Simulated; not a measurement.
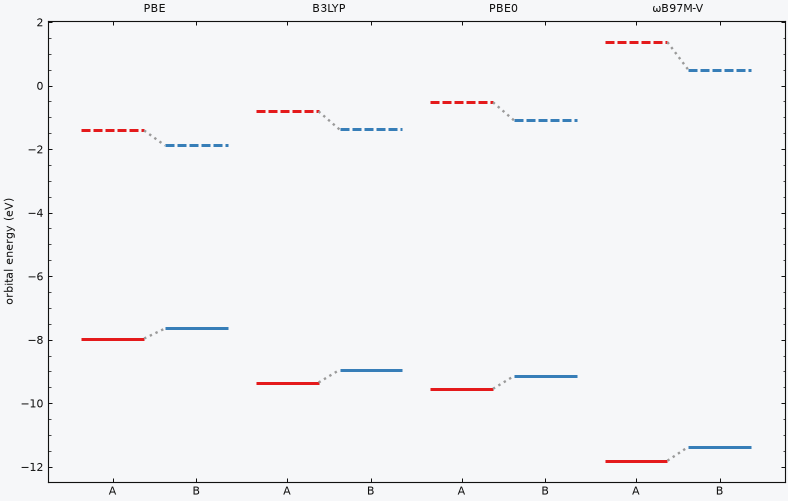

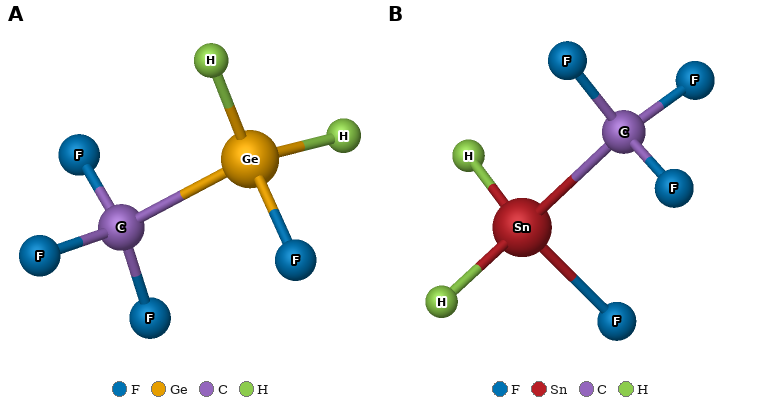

One change: A, CH₂F₄Ge (SMILES [F][GeH2][C](F)(F)F), becomes B, CH₂F₄Sn (SMILES [F][SnH2][C](F)(F)F). GeH₂F (bound through Ge) on C is replaced by SnH₂F (bound through Sn). HOMO (solid) and LUMO (dashed) computed in def2-TZVPP at PBE0-D4/def2-TZVP geometries, both minima by their frequencies, gas phase. Empty levels above zero depend strongly on the basis.

Question: What does the change do to HOMO and LUMO?

Answer: PBE: the HOMO rises by 0.32 eV, the LUMO falls by 0.47 eV, and the separation goes from 6.55 to 5.76 eV. B3LYP: the HOMO rises by 0.40 eV, the LUMO falls by 0.57 eV, and the separation goes from 8.54 to 7.57 eV. PBE0: the HOMO rises by 0.40 eV, the LUMO falls by 0.57 eV, and the separation goes from 9.02 to 8.05 eV. ωB97M-V: the HOMO rises by 0.44 eV, the LUMO falls by 0.88 eV, and the separation goes from 13.18 to 11.87 eV.

Question: Do the functionals agree on the effect?

Answer: They agree on the direction for both levels; the HOMO shift lies between 0.32 and 0.44 eV and the LUMO shift between −0.88 and −0.47 eV, while the separations themselves differ by up to 6.6 eV between functionals.

Known limits of this run: core potentials past krypton; spin-orbit coupling is left out, and with Sn it can shift these values.
